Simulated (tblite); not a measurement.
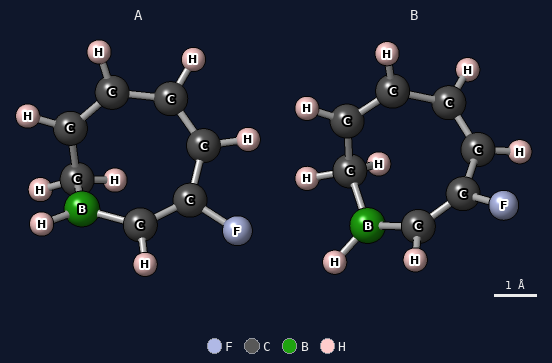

Two geometries of C₇H₈BF, drawn at one scale. One is the start of a relaxation, the other its converged end. The picture is a ball-and-stick view, seen at a tilt.

Theory: tblite 0.8.0, GFN2-xTB geometry optimisation, gas phase. 

Question: Which of the two is the end point?

Answer: Structure A is the relaxed one. The energy falls by 63.2 kJ/mol in 64 geometry steps. An H atom moves most after the best rigid fit: 1.43 Å. Largest moves by element: H 1.43 Å, F 1.25 Å, B 0.69 Å, C 0.45 Å. Some distances before and after: B–C 2.538 → 2.042 Å, C–C 1.492 → 1.411 Å, B–C 1.578 → 1.507 Å, C–C 1.505 → 1.464 Å. Bond angles that change, for instance: B–C–C 109.5° → 83.6°, B–C–H 108.0° → 116.4°, C–B–C 123.3° → 116.0°. Groups turn about C–C by about 45°, C–C by about 30°.

Time and hardware: the GFN2-xTB geometry optimisation behind this (17 atoms in its input) took 0.43 s (wall time) on one thread of Arm Neoverse V1, with a peak memory of 0.18 GiB. The host was shared with other jobs.
